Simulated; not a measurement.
F$_{3}$Si$_{5}$ (doublet)

```xyz
8

Si    1.0496   -1.2722   -0.1185
Si    1.5887    0.7502   -1.2937
Si   -0.9019   -0.3656    0.8315
Si   -0.8086    0.6276   -1.2987
Si    0.7780    1.3464    0.9425
F    -1.7612    1.8957   -1.6802
F    -2.0762   -0.8973    1.8248
F     2.1317   -2.0848    0.7924
```

Geometry: B3LYP-D4/def2-SVP.

The calculation used UKS PBE0-D4/def2-TZVP.

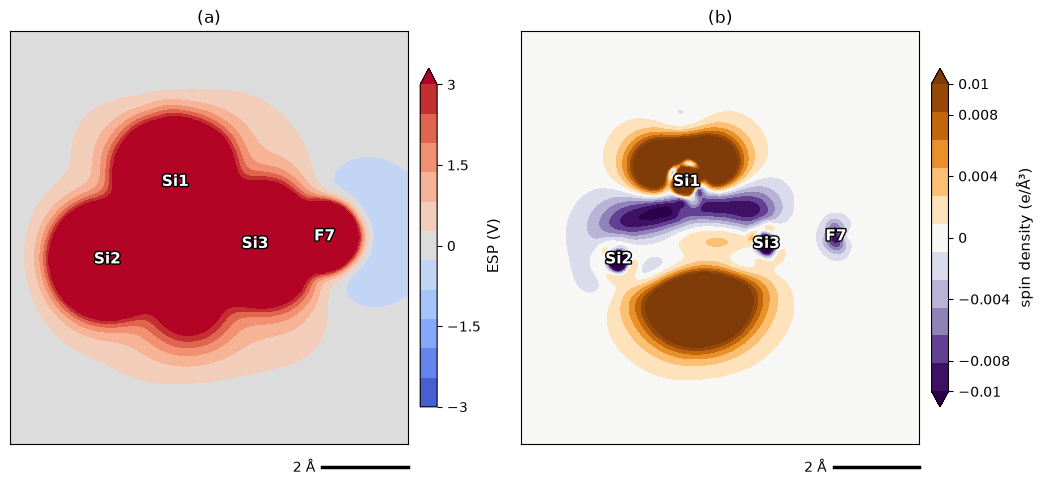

Figure 1. (a) molecular electrostatic potential; (b) spin density on the plane of atoms Si2, Si1 and Si3.

Question: Interpret the plot.

Answer: Atoms in the plane: Si and F.
The unpaired spin (1 electron) lies mostly on Si1 (about 0.3), Si4 (about 0.3) and Si5 (about 0.3), in electrons by Hirshfeld's partition.
In this plane, outside the dense part of the molecule, the potential is most negative (−0.7 V) near F7.

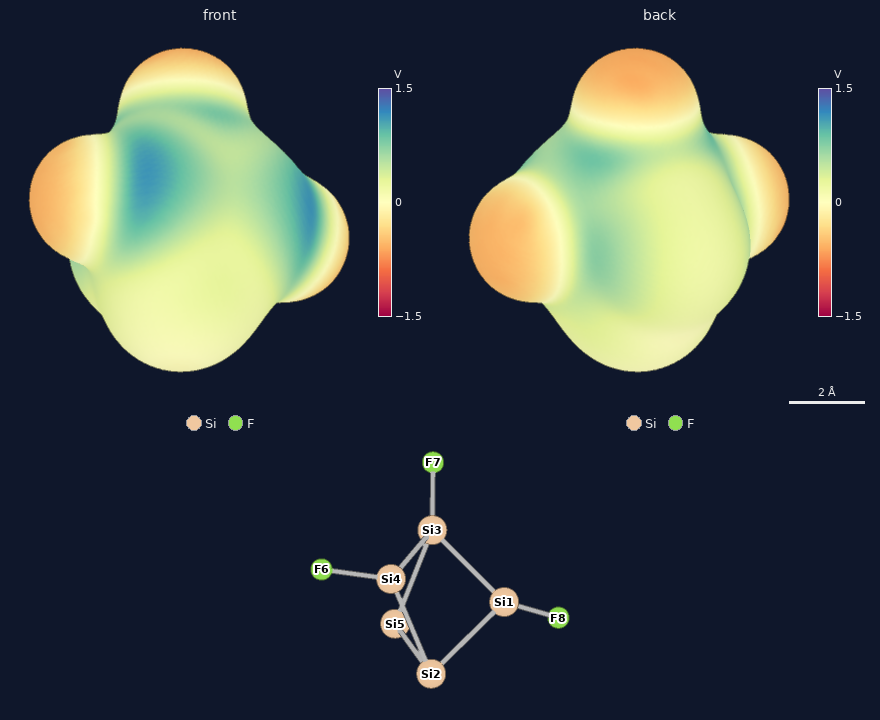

Figure 2. The electrostatic potential painted on the density surface at 0.001 e/bohr³, seen from the front and from behind; red is negative and blue positive. The bare structure is drawn below in the same view.

Question: Describe the electrostatic potential map.

Answer: The most negative region (about −0.6 V) lies over F6, F7 and F8, the most positive (about +1.1 V) over Si1 and Si4.

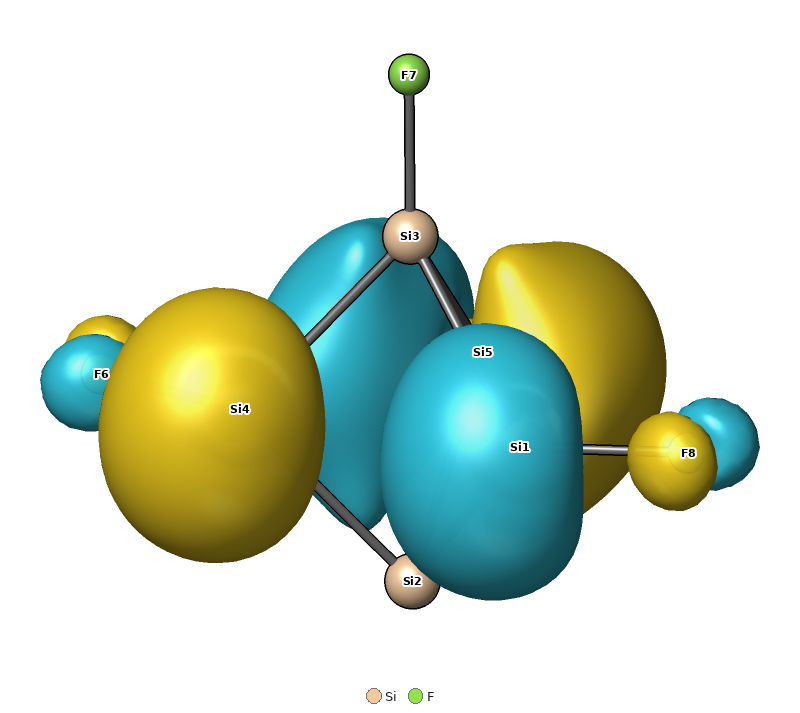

Figure 3. The HOMO (α) at ±0.1 Å⁻³ᐟ² (yellow and cyan are the two phases), seen at a tilt.

Question: Where does this orbital lie, and at what energy?

Answer: It lies mainly on Si5 (about 30 %), Si1 (about 25 %) and Si4 (about 25 %). Its energy is −6.72 eV.

Run time: the PBE0-D4/def2-TZVP single point behind this (8 atoms in its input) took 18 s of wall time on 4 threads of Arm Neoverse V2. The command was `dft run in.yaml --threads 4 --pin off --events-out ev --progress --plain --max-ram 4787MiB`. The host was shared, so the time is rough. The program was a development build.
